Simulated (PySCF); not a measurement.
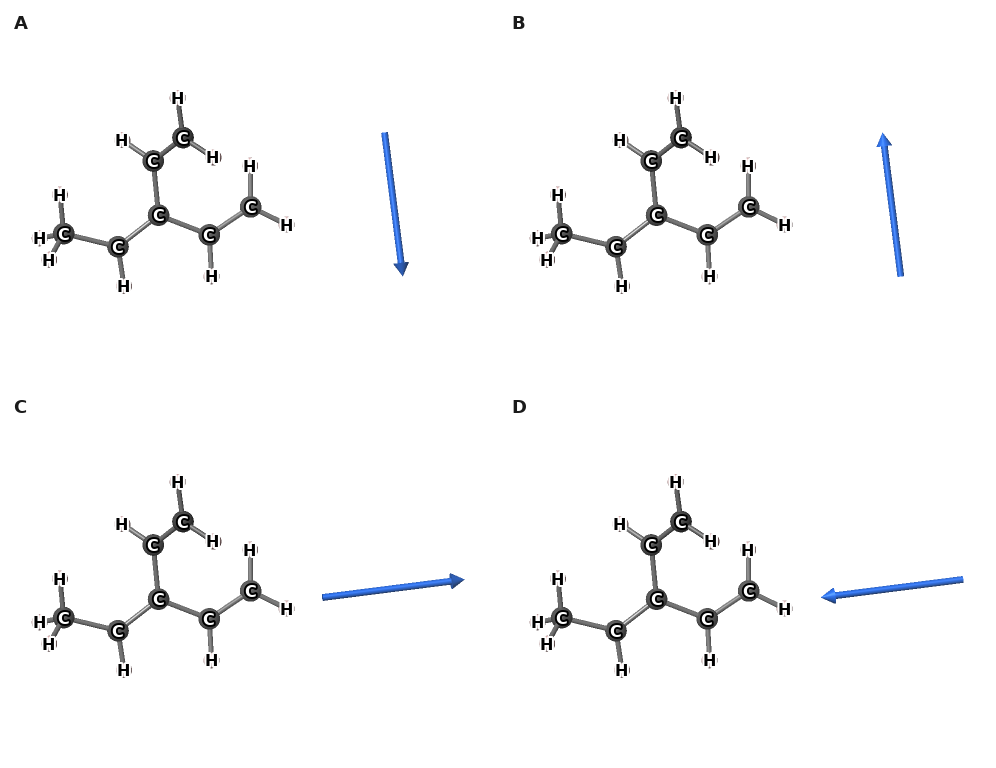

The same molecule four times, each with an arrow. The computed structure is the end point of a GFN2-xTB optimisation. No frequency run is at hand to confirm it as a minimum. Properties computed with B3LYP/pcJ-1, gas phase (PySCF 2.14.0).

Which arrow points along the dipole moment, from the negative to the positive end?

Answer. D. The dipole moment is 0.59 D.

The B3LYP/pcJ-1 indirect spin-spin coupling run behind this (17 atoms in its input) took 2.3 min on one thread (processor not recorded).
